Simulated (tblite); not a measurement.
## Run report: CH4FNSi, geometry relaxation

CH4FNSi, multiplicity 3, SMILES F[C]N[SiH3], computed with GFN2-xTB geometry optimisation, gas phase (tblite 0.8.0).

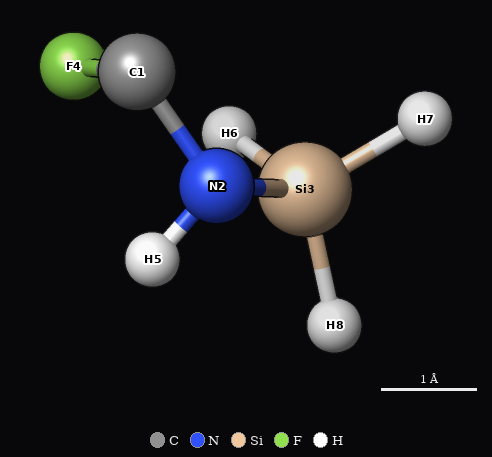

Fig. 1: The starting structure (ball-and-stick view, seen at a tilt; atoms are numbered from 1 in the order of the input). Bond lengths as drawn: C–F 1.40 Å, C–N 1.47 Å, H–N 1.03 Å, H–Si 1.44 to 1.49 Å and N–Si 1.79 Å.

The input
```
{"job": {"kind": "relax", "xc": "GFN2-xTB", "basis": "xTB"}, "charge": 0, "multiplicity": 3}
C     -1.671141     0.097802     0.763141
N     -0.632198    -0.830653     0.310080
Si     0.909873     0.023196    -0.007874
F     -1.631105     1.156172    -0.156239
H     -0.950195    -1.133365    -0.623722
H      0.614016     1.329285    -0.526205
H      1.718435     0.171607     1.209388
H      1.674451    -0.794920    -0.996937
```

The first line tells a small driver script what to run in tblite; the rest is the geometry in Å.

Hardware: 1 CPU thread, shared host.

Launch command:
```bash
OMP_NUM_THREADS=1 python <driver script> task.json out
```

Log
```
step      E/eV     max force
  0    -363.92237    4.246
  1    -364.25209    1.921
  2    -364.38507    1.855
  3    -364.47567    1.264
  4    -364.67182    1.002
  5    -364.72371    1.188
  6    -364.80035    1.088
  7    -364.84661    0.632
  8    -364.88346    0.472
  9    -364.90401    0.432
 10    -364.92349    0.334
 11    -364.94321    0.441
 12    -364.96056    0.355
 13    -364.94635    1.340
 14    -364.97227    0.153
 15    -364.97391    0.143
 16    -364.97652    0.097
 17    -364.97759    0.114
 18    -364.97955    0.136
 19    -364.98123    0.143
 20    -364.98300    0.116
 21    -364.98396    0.086
 22    -364.98476    0.069
 23    -364.98559    0.092
 24    -364.98752    0.133
 25    -364.98985    0.163
 26    -364.99189    0.145
 27    -364.99308    0.106
 28    -364.99401    0.092
 29    -364.99493    0.094
 30    -364.99610    0.122
 31    -364.99720    0.102
 32    -364.99796    0.085
 33    -364.99839    0.067
 34    -364.99874    0.061
 35    -364.99917    0.073
 36    -364.99957    0.071
 37    -364.99980    0.048
 38    -364.99991    0.035
 39    -364.99999    0.030
 40    -365.00010    0.033
 41    -365.00024    0.043
 42    -365.00035    0.037
 43    -365.00040    0.020
 44    -365.00042    0.011
 45    -365.00043    0.011
 46    -365.00044    0.011
 47    -365.00046    0.016
 48    -365.00048    0.021
 49    -365.00051    0.021
 50    -365.00054    0.017
 51    -365.00056    0.011
 52    -365.00057    0.012
 53    -365.00059    0.017
 54    -365.00062    0.028
 55    -365.00068    0.034
 56    -365.00076    0.031
 57    -365.00082    0.019
 58    -365.00085    0.018
 59    -365.00087    0.019
 60    -365.00092    0.026
 61    -365.00101    0.039
 62    -365.00115    0.045
 63    -365.00128    0.035
 64    -365.00134    0.018
 65    -365.00138    0.017
 66    -365.00141    0.020
 67    -365.00149    0.035
 68    -365.00161    0.047
 69    -365.00174    0.049
 70    -365.00183    0.020
 71    -365.00186    0.027
 72    -365.00187    0.011
 73    -365.00188    0.006
```

Trajectory as extended XYZ (Å, eV, eV/Å), 26 frames, from step=0 to step=73
```
8
Properties=species:S:1:pos:R:3:forces:R:3 step=0 energy=-363.92237
C    -1.6711    0.0978    0.7631    3.0590  -0.8200  -2.8290
N    -0.6322   -0.8307    0.3101   -1.7150   1.6620   0.3610
Si    0.9099    0.0232   -0.0079    0.8780  -0.6930   0.3140
F    -1.6311    1.1562   -0.1562   -1.5000  -0.0800   1.4470
H    -0.9502   -1.1334   -0.6237   -0.0560  -0.4930   0.6890
H     0.6140    1.3293   -0.5262    0.0930   0.4530  -0.2940
H     1.7184    0.1716    1.2094   -0.3000  -0.1570  -0.0250
H     1.6745   -0.7949   -0.9969   -0.4580   0.1270   0.3370
8
Properties=species:S:1:pos:R:3:forces:R:3 step=3 energy=-364.47567
C    -1.5730    0.0856    0.6686   -0.4820   0.5320   0.4230
N    -0.6515   -0.7887    0.2967    1.0890  -0.1790  -0.6150
Si    0.9467    0.0038    0.0011    0.0440   0.3060  -0.0760
F    -1.7199    1.1887   -0.0990   -0.8160   0.7820   0.1550
H    -0.9503   -1.1764   -0.5926    0.0530  -0.9050  -0.1080
H     0.6240    1.3390   -0.5378    0.2160  -0.1840  -0.0270
H     1.7045    0.1617    1.2185   -0.0580  -0.1210   0.3550
H     1.6515   -0.7946   -0.9837   -0.0470  -0.2290  -0.1070
8
Properties=species:S:1:pos:R:3:forces:R:3 step=6 energy=-364.80035
C    -1.5187    0.1474    0.6137   -0.1050  -0.3100   0.2150
N    -0.5837   -0.7191    0.1656   -0.6880   0.7820  -0.3150
Si    1.0072    0.0385   -0.0058    0.0470  -0.2810  -0.0890
F    -1.9329    1.3033    0.0109    0.2350  -0.3880   0.0620
H    -0.9240   -1.3722   -0.5489    0.2290  -0.0840   0.3110
H     0.6793    1.3321   -0.5600    0.2330   0.4150  -0.1690
H     1.6760    0.1274    1.2883   -0.1320  -0.0970  -0.0340
H     1.6289   -0.8384   -0.9921    0.1800  -0.0380   0.0190
8
Properties=species:S:1:pos:R:3:forces:R:3 step=9 energy=-364.90401
C    -1.5435    0.1472    0.6414   -0.1530  -0.1610  -0.1350
N    -0.6195   -0.6250    0.0655    0.2890  -0.1380  -0.0990
Si    1.0208    0.0408   -0.0246   -0.1300  -0.0060  -0.1100
F    -1.9740    1.2966    0.0528   -0.1100   0.0030   0.1070
H    -0.8855   -1.4457   -0.4918   -0.0650   0.2640   0.3360
H     0.7338    1.3656   -0.5816    0.3150   0.0400   0.0140
H     1.6508    0.1032    1.3083   -0.1910  -0.0920  -0.2920
H     1.6493   -0.8636   -0.9984    0.0450   0.0900   0.1780
8
Properties=species:S:1:pos:R:3:forces:R:3 step=12 energy=-364.96056
C    -1.5754    0.1175    0.6287   -0.0490   0.1780  -0.1890
N    -0.6226   -0.5600   -0.0291   -0.0780  -0.0440   0.2400
Si    1.0189    0.0473   -0.0601    0.0820   0.3230  -0.1220
F    -2.0353    1.2891    0.1145   -0.1520  -0.0360   0.1550
H    -0.8624   -1.4697   -0.3876   -0.0730  -0.2430  -0.0980
H     0.8369    1.4018   -0.5987    0.1820  -0.0850   0.0360
H     1.5968    0.0659    1.2792    0.0010  -0.0210   0.0290
H     1.6754   -0.8727   -0.9754    0.0870  -0.0720  -0.0510
8
Properties=species:S:1:pos:R:3:forces:R:3 step=15 energy=-364.97391
C    -1.5815    0.1194    0.6117   -0.0370   0.0000   0.0320
N    -0.6246   -0.5505   -0.0512   -0.0500  -0.0210   0.1100
Si    1.0247    0.0605   -0.0743   -0.0190  -0.0410  -0.0180
F    -2.0712    1.2918    0.1437   -0.0960   0.0270  -0.0050
H    -0.8566   -1.4858   -0.3588    0.0060  -0.0340  -0.0660
H     0.8764    1.4097   -0.6037    0.1100   0.0810  -0.0420
H     1.5804    0.0533    1.2748    0.0250   0.0130   0.0340
H     1.6845   -0.8793   -0.9706    0.0610  -0.0260  -0.0440
8
Properties=species:S:1:pos:R:3:forces:R:3 step=18 energy=-364.97955
C    -1.5967    0.1181    0.6129    0.0010  -0.0440   0.0380
N    -0.6331   -0.5500   -0.0444    0.0610   0.1060   0.0610
Si    1.0215    0.0598   -0.0841    0.0280   0.0250   0.0130
F    -2.0982    1.2897    0.1543   -0.0460  -0.0260  -0.0310
H    -0.8527   -1.4882   -0.3531   -0.0420  -0.0110  -0.0630
H     0.9172    1.4238   -0.6122    0.0550  -0.1090   0.0080
H     1.5748    0.0499    1.2718   -0.0100   0.0170  -0.0480
H     1.6993   -0.8840   -0.9735   -0.0460   0.0410   0.0230
8
Properties=species:S:1:pos:R:3:forces:R:3 step=21 energy=-364.98396
C    -1.6054    0.1164    0.6258    0.0090   0.0180   0.0130
N    -0.6294   -0.5627    0.0051    0.0240  -0.0020  -0.0520
Si    1.0186    0.0546   -0.0796    0.0540   0.0470   0.0120
F    -2.1027    1.2810    0.1353   -0.0280  -0.0810   0.0080
H    -0.8643   -1.4695   -0.3886   -0.0230   0.0700  -0.0030
H     0.9310    1.4138   -0.6142    0.0190  -0.0400  -0.0260
H     1.5852    0.0620    1.2659    0.0070  -0.0050   0.0300
H     1.6992   -0.8765   -0.9781   -0.0640  -0.0070   0.0190
8
Properties=species:S:1:pos:R:3:forces:R:3 step=24 energy=-364.98752
C    -1.6062    0.1133    0.6320    0.0950  -0.0060   0.0150
N    -0.6236   -0.5523    0.0041   -0.0710   0.0050  -0.0200
Si    1.0287    0.0609   -0.0784   -0.0840  -0.0870   0.0550
F    -2.1318    1.2626    0.1392   -0.0490  -0.0200  -0.0070
H    -0.8698   -1.4554   -0.3932    0.0620   0.0700  -0.0200
H     0.9623    1.4071   -0.6261   -0.0040   0.1130  -0.0600
H     1.5839    0.0611    1.2684    0.0370   0.0060   0.0760
H     1.6887   -0.8782   -0.9744    0.0130  -0.0830  -0.0390
8
Properties=species:S:1:pos:R:3:forces:R:3 step=27 energy=-364.99308
C    -1.5993    0.1150    0.6533    0.0440   0.0680   0.0090
N    -0.6210   -0.5293    0.0015   -0.0160  -0.0190  -0.0020
Si    1.0410    0.0645   -0.0696   -0.0500  -0.0320  -0.0300
F    -2.2011    1.2213    0.1454   -0.0350  -0.0170   0.0180
H    -0.8709   -1.4242   -0.4137    0.0870   0.0550  -0.0260
H     1.0258    1.4043   -0.6579   -0.0310  -0.0160   0.0530
H     1.5886    0.0621    1.2872   -0.0210   0.0100  -0.0630
H     1.6690   -0.8947   -0.9745    0.0220  -0.0490   0.0420
8
Properties=species:S:1:pos:R:3:forces:R:3 step=30 energy=-364.99610
C    -1.5863    0.1272    0.6641   -0.0370   0.0100   0.0280
N    -0.6203   -0.5223    0.0027    0.0420   0.0770   0.0090
Si    1.0393    0.0601   -0.0692    0.0960   0.0470  -0.0590
F    -2.2292    1.2061    0.1472   -0.0110  -0.0170   0.0070
H    -0.8598   -1.4080   -0.4313   -0.0510  -0.0510  -0.0340
H     1.0352    1.4003   -0.6600   -0.0260  -0.0410   0.0510
H     1.5896    0.0655    1.2867   -0.0270  -0.0040  -0.0620
H     1.6637   -0.9097   -0.9685    0.0160  -0.0200   0.0590
8
Properties=species:S:1:pos:R:3:forces:R:3 step=33 energy=-364.99839
C    -1.5801    0.1349    0.6748    0.0060  -0.0160  -0.0200
N    -0.6186   -0.4980   -0.0114   -0.0030   0.0100   0.0010
Si    1.0491    0.0629   -0.0788    0.0070  -0.0100  -0.0070
F    -2.2759    1.1820    0.1614   -0.0020  -0.0170   0.0070
H    -0.8517   -1.3929   -0.4356   -0.0620   0.0240   0.0030
H     1.0662    1.3985   -0.6646   -0.0230   0.0430  -0.0100
H     1.5808    0.0624    1.2797    0.0290   0.0030   0.0250
H     1.6624   -0.9306   -0.9538    0.0480  -0.0380   0.0010
8
Properties=species:S:1:pos:R:3:forces:R:3 step=36 energy=-364.99957
C    -1.5762    0.1370    0.6802    0.0090   0.0070   0.0200
N    -0.6158   -0.4870   -0.0134   -0.0040  -0.0610  -0.0350
Si    1.0568    0.0631   -0.0832   -0.0150  -0.0210   0.0190
F    -2.2977    1.1647    0.1656   -0.0270   0.0280   0.0000
H    -0.8610   -1.3768   -0.4440   -0.0010   0.0330   0.0000
H     1.0746    1.4012   -0.6679   -0.0080  -0.0020  -0.0070
H     1.5838    0.0634    1.2795    0.0200   0.0060  -0.0120
H     1.6676   -0.9464   -0.9452    0.0260   0.0110   0.0150
8
Properties=species:S:1:pos:R:3:forces:R:3 step=39 energy=-364.99999
C    -1.5729    0.1395    0.6805    0.0030  -0.0010   0.0040
N    -0.6151   -0.4928   -0.0101   -0.0140   0.0210  -0.0060
Si    1.0561    0.0600   -0.0823   -0.0070   0.0050   0.0050
F    -2.2935    1.1677    0.1629    0.0010   0.0000   0.0070
H    -0.8665   -1.3742   -0.4506   -0.0130  -0.0210  -0.0120
H     1.0614    1.4007   -0.6642    0.0050  -0.0230  -0.0080
H     1.5893    0.0662    1.2778    0.0110  -0.0010  -0.0050
H     1.6735   -0.9480   -0.9423    0.0150   0.0210   0.0160
8
Properties=species:S:1:pos:R:3:forces:R:3 step=42 energy=-365.00035
C    -1.5723    0.1405    0.6812   -0.0020   0.0150  -0.0250
N    -0.6187   -0.4914   -0.0168   -0.0020   0.0100   0.0060
Si    1.0545    0.0592   -0.0818   -0.0160  -0.0020  -0.0020
F    -2.2966    1.1691    0.1671    0.0180  -0.0260   0.0200
H    -0.8711   -1.3765   -0.4510   -0.0010   0.0080   0.0000
H     1.0613    1.3977   -0.6661   -0.0010  -0.0040  -0.0110
H     1.5929    0.0657    1.2755   -0.0020   0.0000   0.0140
H     1.6822   -0.9452   -0.9366    0.0070  -0.0010  -0.0030
8
Properties=species:S:1:pos:R:3:forces:R:3 step=45 energy=-365.00043
C    -1.5704    0.1423    0.6826   -0.0010  -0.0010   0.0040
N    -0.6189   -0.4869   -0.0199    0.0020  -0.0050  -0.0010
Si    1.0552    0.0592   -0.0818    0.0070  -0.0020   0.0000
F    -2.3054    1.1628    0.1709   -0.0010   0.0060   0.0040
H    -0.8725   -1.3720   -0.4535    0.0030   0.0040  -0.0030
H     1.0670    1.3961   -0.6699   -0.0020  -0.0050  -0.0060
H     1.5934    0.0655    1.2765   -0.0110   0.0020   0.0010
H     1.6837   -0.9480   -0.9333    0.0030   0.0020  -0.0010
8
Properties=species:S:1:pos:R:3:forces:R:3 step=48 energy=-365.00048
C    -1.5697    0.1431    0.6835    0.0070  -0.0180   0.0090
N    -0.6183   -0.4863   -0.0194   -0.0030   0.0120   0.0020
Si    1.0562    0.0586   -0.0813   -0.0020   0.0020  -0.0040
F    -2.3083    1.1614    0.1733    0.0020   0.0100  -0.0030
H    -0.8724   -1.3693   -0.4564   -0.0030  -0.0040  -0.0040
H     1.0686    1.3937   -0.6731    0.0000   0.0020  -0.0040
H     1.5914    0.0662    1.2778   -0.0060   0.0020   0.0040
H     1.6847   -0.9482   -0.9327    0.0060  -0.0050   0.0000
8
Properties=species:S:1:pos:R:3:forces:R:3 step=51 energy=-365.00056
C    -1.5700    0.1411    0.6843    0.0060  -0.0040  -0.0010
N    -0.6187   -0.4868   -0.0203   -0.0010   0.0030   0.0010
Si    1.0563    0.0575   -0.0819   -0.0100   0.0050  -0.0020
F    -2.3041    1.1650    0.1774    0.0080  -0.0030   0.0040
H    -0.8733   -1.3692   -0.4580   -0.0040  -0.0070  -0.0070
H     1.0650    1.3909   -0.6772    0.0050   0.0070  -0.0020
H     1.5857    0.0674    1.2794   -0.0010   0.0040   0.0010
H     1.6911   -0.9468   -0.9321   -0.0040  -0.0060   0.0070
8
Properties=species:S:1:pos:R:3:forces:R:3 step=54 energy=-365.00062
C    -1.5690    0.1393    0.6850   -0.0080   0.0110   0.0020
N    -0.6190   -0.4874   -0.0215    0.0030  -0.0260  -0.0100
Si    1.0550    0.0580   -0.0829    0.0150   0.0020   0.0040
F    -2.3000    1.1662    0.1799    0.0010   0.0010   0.0080
H    -0.8741   -1.3696   -0.4597    0.0010   0.0010  -0.0050
H     1.0636    1.3916   -0.6789    0.0040  -0.0010   0.0000
H     1.5825    0.0689    1.2798   -0.0040   0.0060  -0.0090
H     1.6931   -0.9478   -0.9300   -0.0120   0.0050   0.0110
8
Properties=species:S:1:pos:R:3:forces:R:3 step=57 energy=-365.00082
C    -1.5633    0.1336    0.6893   -0.0160   0.0000  -0.0020
N    -0.6186   -0.4926   -0.0244   -0.0010  -0.0120  -0.0100
Si    1.0528    0.0601   -0.0846    0.0170  -0.0070   0.0040
F    -2.2897    1.1688    0.1949   -0.0030   0.0050   0.0080
H    -0.8787   -1.3671   -0.4753    0.0040   0.0060  -0.0010
H     1.0641    1.3890   -0.6925    0.0020  -0.0110   0.0070
H     1.5666    0.0781    1.2828    0.0030   0.0160  -0.0070
H     1.6990   -0.9508   -0.9186   -0.0070   0.0020   0.0000
8
Properties=species:S:1:pos:R:3:forces:R:3 step=60 energy=-365.00092
C    -1.5634    0.1308    0.6906    0.0020  -0.0190  -0.0120
N    -0.6184   -0.4948   -0.0242   -0.0030   0.0250   0.0040
Si    1.0536    0.0594   -0.0842   -0.0220  -0.0040  -0.0020
F    -2.2882    1.1698    0.2015    0.0050   0.0010   0.0040
H    -0.8807   -1.3642   -0.4831    0.0030  -0.0010  -0.0020
H     1.0663    1.3852   -0.6978    0.0010   0.0010   0.0040
H     1.5617    0.0843    1.2840    0.0120   0.0130   0.0100
H     1.7012   -0.9514   -0.9152    0.0040  -0.0160  -0.0080
8
Properties=species:S:1:pos:R:3:forces:R:3 step=63 energy=-365.00128
C    -1.5650    0.1123    0.6948    0.0020  -0.0130  -0.0180
N    -0.6195   -0.4991   -0.0312   -0.0020   0.0320   0.0160
Si    1.0526    0.0569   -0.0851   -0.0280   0.0050   0.0030
F    -2.2762    1.1742    0.2354    0.0100  -0.0050   0.0050
H    -0.8859   -1.3530   -0.5159    0.0100  -0.0030  -0.0050
H     1.0767    1.3736   -0.7177   -0.0060   0.0120  -0.0120
H     1.5409    0.1179    1.2890    0.0130  -0.0110   0.0060
H     1.7085   -0.9636   -0.8977    0.0020  -0.0160   0.0060
8
Properties=species:S:1:pos:R:3:forces:R:3 step=66 energy=-365.00141
C    -1.5657    0.1062    0.6946   -0.0180   0.0000   0.0040
N    -0.6201   -0.4986   -0.0354    0.0020  -0.0150  -0.0020
Si    1.0505    0.0577   -0.0859    0.0190   0.0060   0.0010
F    -2.2699    1.1763    0.2451   -0.0070   0.0110   0.0020
H    -0.8848   -1.3520   -0.5226    0.0120   0.0070  -0.0040
H     1.0773    1.3733   -0.7228   -0.0070  -0.0030  -0.0100
H     1.5357    0.1249    1.2897    0.0070  -0.0120  -0.0060
H     1.7091   -0.9686   -0.8912   -0.0070   0.0050   0.0140
8
Properties=species:S:1:pos:R:3:forces:R:3 step=69 energy=-365.00174
C    -1.5749    0.0906    0.6927   -0.0160   0.0130   0.0040
N    -0.6206   -0.4995   -0.0373   -0.0080  -0.0460  -0.0160
Si    1.0492    0.0599   -0.0848    0.0240   0.0070  -0.0020
F    -2.2587    1.1838    0.2670   -0.0020  -0.0030   0.0030
H    -0.8797   -1.3440   -0.5443    0.0080   0.0320   0.0130
H     1.0750    1.3679   -0.7395    0.0010  -0.0160   0.0040
H     1.5318    0.1383    1.2912   -0.0030   0.0000  -0.0110
H     1.7101   -0.9780   -0.8734   -0.0050   0.0120   0.0050
8
Properties=species:S:1:pos:R:3:forces:R:3 step=72 energy=-365.00187
C    -1.5787    0.0813    0.6946    0.0050  -0.0060   0.0020
N    -0.6205   -0.5017   -0.0361    0.0010   0.0110   0.0040
Si    1.0500    0.0594   -0.0842   -0.0090   0.0000   0.0000
F    -2.2565    1.1837    0.2834    0.0020   0.0010  -0.0030
H    -0.8809   -1.3318   -0.5637   -0.0010  -0.0040  -0.0020
H     1.0804    1.3595   -0.7528    0.0000   0.0030  -0.0020
H     1.5248    0.1521    1.2924    0.0000   0.0000   0.0030
H     1.7136   -0.9834   -0.8621    0.0020  -0.0040  -0.0020
8
Properties=species:S:1:pos:R:3:forces:R:3 step=73 energy=-365.00188
C    -1.5786    0.0800    0.6950    0.0020   0.0000  -0.0020
N    -0.6205   -0.5021   -0.0367   -0.0010   0.0050   0.0030
Si    1.0497    0.0595   -0.0844   -0.0050  -0.0010   0.0000
F    -2.2548    1.1843    0.2857    0.0040  -0.0040   0.0000
H    -0.8811   -1.3314   -0.5657    0.0000   0.0000   0.0000
H     1.0804    1.3590   -0.7544    0.0000   0.0010  -0.0010
H     1.5229    0.1540    1.2928    0.0000  -0.0010   0.0000
H     1.7142   -0.9841   -0.8606    0.0010  -0.0010   0.0000
```

Summary

| quantity | value |
| --- | --- |
| outcome | converged |
| total energy | −365.0019 eV |
| wall time | 1.8 s |
| peak memory | 0.18 GiB |

Hardware: one thread of Arm Neoverse N1. The machine was shared with other jobs.
